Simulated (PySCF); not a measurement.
C5H13NSi: excited-state calculation

The run: excited-state calculation of C5H13NSi. Method and program: TDDFT PBE0/6-31G, vertical, gas phase, core orbitals frozen in the response (PySCF 2.14.0).

The geometry comes from this level: GFN2-xTB. It belongs to a series of runs on one base structure; here: PBE0/6-31G; 1 states; level_shift 0.2.

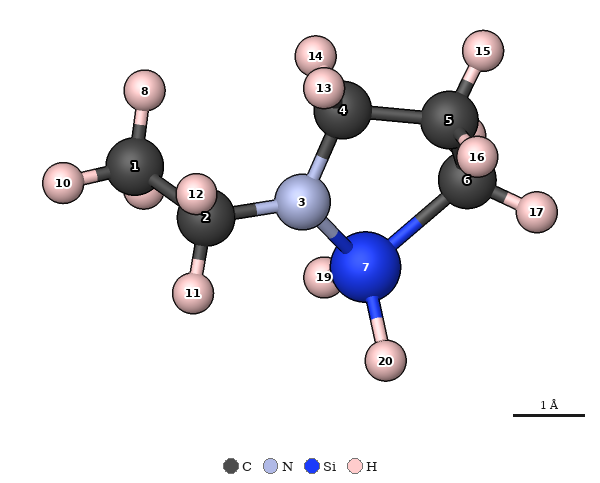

Figure 1. The structure (ball-and-stick view, seen at a tilt; atoms are numbered from 1 in the order of the input). Bond lengths as drawn: C–C 1.53 Å, C–H 1.09 to 1.10 Å, C–N 1.44 to 1.45 Å, C–Si 1.90 Å, H–Si 1.47 Å and N–Si 1.71 Å.

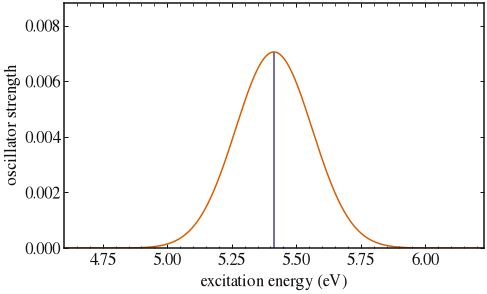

Figure 2. Computed excitations as sticks (degenerate states added up, dark ones marked on the axis), with a Gaussian envelope of 0.35 eV full width at half maximum, scaled to the tallest. Of the 1 states the lowest lies at 5.41 eV (f = 0.007); the strongest line is at 5.41 eV, or 229 nm (f = 0.007).

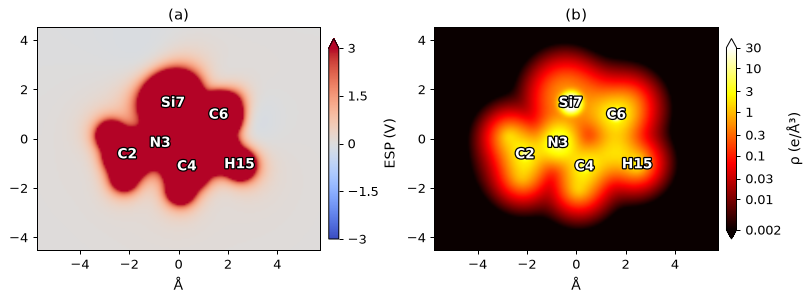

Figure 3. (a) molecular electrostatic potential; (b) total electron density on the plane of atoms N3, Si7 and C6. The section cuts through C, N, Si and H sites. Si–N (1.71 Å): ρ at the midpoint is about 0.96 e/Å³. The potential has no marked negative region in this plane.

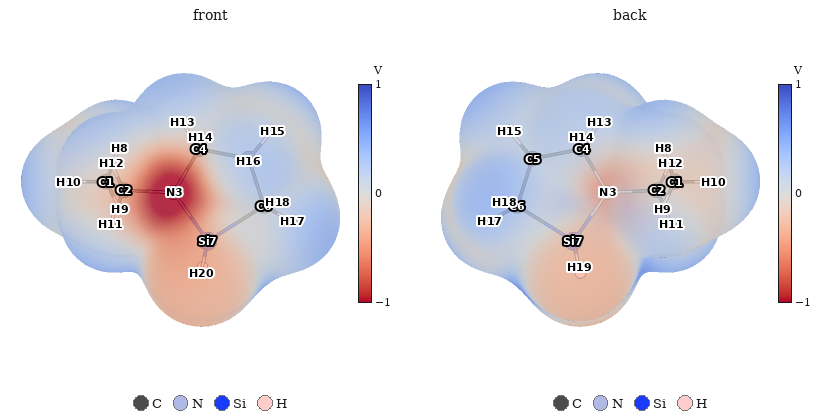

Figure 4. The electrostatic potential painted on the density surface at 0.001 e/bohr³, seen at a tilt and from behind; red is negative and blue positive. A positive charge is drawn to the negative regions and a negative charge to the positive ones.

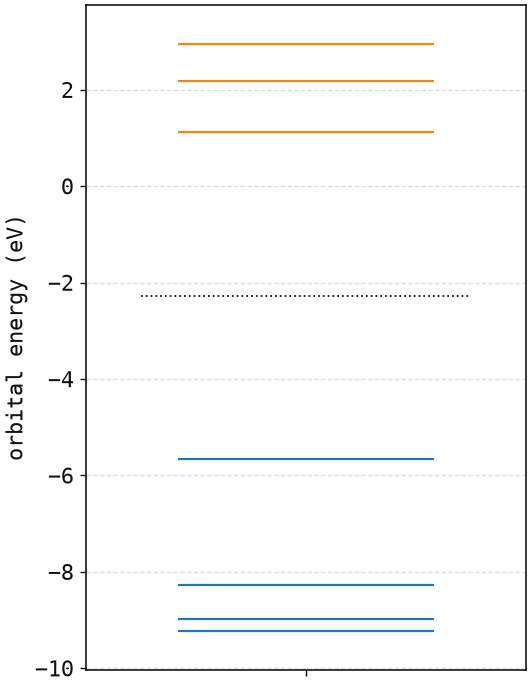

Figure 5. Orbital energies near the frontier; the dotted line parts filled from empty levels, and levels within 0.02 eV of each other stand side by side. Highest filled −5.67 eV, lowest empty 1.13 eV, 6.80 eV apart.

The input that produced these results follows, with the program's output.

Input file
```
{"job": {"kind": "uv", "xc": "PBE0", "basis": "6-31G", "nstates": 1, "ntriplets": 5, "tda": false, "scf": {"level_shift": 0.2}}, "charge": 0, "multiplicity": 1}
C      2.577557    -0.088494    -0.096677
C      1.445879     0.351473    -1.027024
N      0.134880     0.126552    -0.486784
C     -0.303223     0.996170     0.586144
C     -1.809408     0.794580     0.726170
C     -2.087977    -0.703694     0.617016
Si    -0.791529    -1.308224    -0.633304
H      2.553962     0.481696     0.828715
H      2.469756    -1.143592     0.141969
H      3.540472     0.069208    -0.575827
H      1.513331    -0.206497    -1.964221
H      1.561218     1.419241    -1.255395
H     -0.061717     2.035765     0.335533
H      0.198859     0.752646     1.533383
H     -2.173237     1.217641     1.664310
H     -2.306967     1.310028    -0.096958
H     -3.117464    -0.890474     0.322618
H     -1.941648    -1.184978     1.583786
H     -0.156083    -2.560223    -0.188850
H     -1.251808    -1.458144    -2.017640
```

The first line tells a small driver script what to run in PySCF; the rest is the geometry in Å.

Launch command:
```bash
OMP_NUM_THREADS=1 python <driver script> task.json out
```

The program's output
```
final grid: 148800 points
cycle   1  E = -542.0195872992  dE =  7.966e-01  |g| = 3.696e-01  |ddm| = 3.858e+00
cycle   2  E = -542.0395130386  dE = -1.993e-02  |g| = 2.967e-01  |ddm| = 7.071e-01
cycle   3  E = -542.0586742670  dE = -1.916e-02  |g| = 3.900e-02  |ddm| = 2.205e-01
cycle   4  E = -542.0590990453  dE = -4.248e-04  |g| = 1.789e-02  |ddm| = 6.435e-02
cycle   5  E = -542.0591774427  dE = -7.840e-05  |g| = 2.886e-03  |ddm| = 1.933e-02
cycle   6  E = -542.0591806750  dE = -3.232e-06  |g| = 9.039e-04  |ddm| = 7.179e-03
cycle   7  E = -542.0591809790  dE = -3.040e-07  |g| = 2.555e-04  |ddm| = 2.155e-03
cycle   8  E = -542.0591810137  dE = -3.476e-08  |g| = 8.599e-05  |ddm| = 8.570e-04
cycle   9  E = -542.0591810196  dE = -5.855e-09  |g| = 2.802e-05  |ddm| = 3.635e-04
cycle  10  E = -542.0591810206  dE = -1.041e-09  |g| = 1.107e-05  |ddm| = 1.632e-04
cycle  11  E = -542.0591810208  dE = -1.969e-10  |g| = 4.998e-06  |ddm| = 7.146e-05
level shift removed, Fock matrix diagonalised once more
converged SCF energy = -542.0591810208

Static polarisability (au): isotropic 77.251, principal 67.872 80.113 83.769

Singlet excitations
state   eV       nm        f      main configurations
  1   5.4135    229.0   0.00705   H->L 0.99

Triplet excitations (Tamm-Dancoff, eV): 5.1502 6.3608 7.1597 7.4598 7.4655
```

Key numbers

| quantity | value |
| --- | --- |
| outcome | converged |
| total energy | −542.059181 hartree |
| HOMO | −5.67 eV |
| LUMO | 1.13 eV |
| dipole moment | 0.69 D |
| mean polarisability | 77.25 a.u. |
| lowest singlet excitation | 5.41 eV |
| hardware | 1 CPU thread, shared host |
| wall time | 20 s |
| peak memory | 0.62 GiB |

Settings chosen away from the usual ones: PBE0/6-31G; 1 states; level_shift 0.2.

Hardware: one thread of Arm Neoverse V1. The machine was shared with other jobs.
